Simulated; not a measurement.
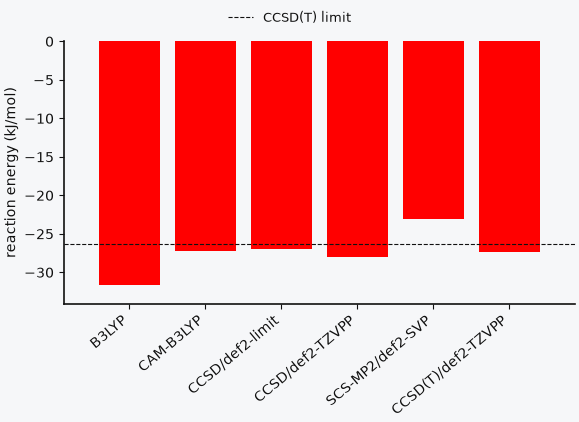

Electronic reaction energy of CH₆FGaSi (F[CH]([SiH3])[GaH2]) + Si₂H₆O (O[SiH2][SiH3]) → GaSi₂H₇O (O[SiH]([SiH3])[GaH2]) + CH₅FSi (FC[SiH3]) (SMILES in brackets) at several levels (functionals in def2-TZVPP unless a basis is named), isolated molecules at PBE0-D4 triple-zeta geometries, minima by their frequencies, no zero-point or thermal terms. The line is frozen-core CCSD(T) at the basis limit (MP2 extrapolated from triple and quadruple zeta, plus CCSD(T) less MP2 in a smaller set). The distance of CCSD/def2-TZVPP, SCS-MP2/def2-SVP and CCSD(T)/def2-TZVPP to the limit includes basis error.

Q: What do zero-point energy and temperature add?

A: Zero-point change 7.7 kJ/mol; at 298.15 K and 1 bar the CCSD(T) limit plus thermal terms gives an enthalpy of reaction of −17.7 and a free energy of −20.0 kJ/mol (harmonic PBE0-D4 modes, ideal gas).

Q: Give the values.

A:
| level | kJ/mol | less CCSD(T) limit |
| --- | --- | --- |
| B3LYP | −31.6 | −5.2 |
| CAM-B3LYP | −27.3 | −0.9 |
| CCSD/def2-limit | −27.0 | −0.7 |
| CCSD/def2-TZVPP | −28.0 | −1.7 |
| SCS-MP2/def2-SVP | −23.1 | 3.3 |
| CCSD(T)/def2-TZVPP | −27.4 | −1.0 |
| CCSD(T) limit | −26.4 | 0.0 |

Caveats: no scalar relativity up to krypton; outer-core shells are correlated without core-valence functions, which makes the correlated values less sure.
